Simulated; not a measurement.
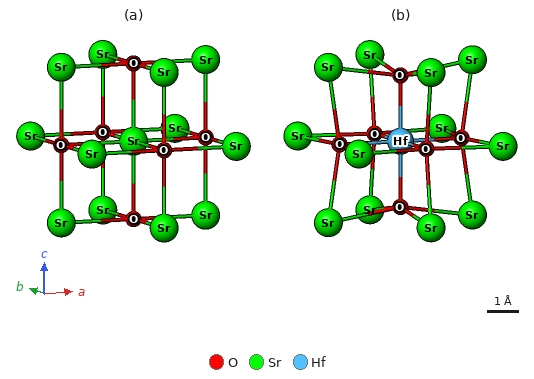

Left: perfect SrO. Right: the same region with one point defect, after relaxing the atoms in a supercell of 64 sites. A ball-and-stick model of the atoms within 3.8 Å of one point, seen slightly off an axis.

All numbers below come from DFT, PBEsol, PAW, plane waves. Settings: plane-wave cutoff 420 eV; k-point mesh 1 × 1 × 1; mesh shifted by (0.25, 0.25, 0.25); no spin polarisation. Fermi-Dirac smearing of 0.01 eV. A uniform background neutralises the charged cell. The axes drawn are those of the host's conventional cell.

Which defect is it?

Answer. A strontium atom is replaced by hafnium.

The charge state of the cell is +2.

What does the relaxation do around it?

Answer. In the host the Sr atom has 6 O at 2.56 Å; the Hf atom ends with 6 O at 2.16 to 2.17 Å. Of the host's atoms, an oxygen atom moves furthest from its site, by 0.40 Å.

Limits of the set-up: the cell is charged, on a uniform background, and energies carry no finite-size correction.

Time and hardware: the PBEsol relaxation behind this (64 atoms in its input) took 4.4 s on one NVIDIA GB200 GPU, with 8 threads of Arm Neoverse V2. The machine was shared, and the program was a development build.
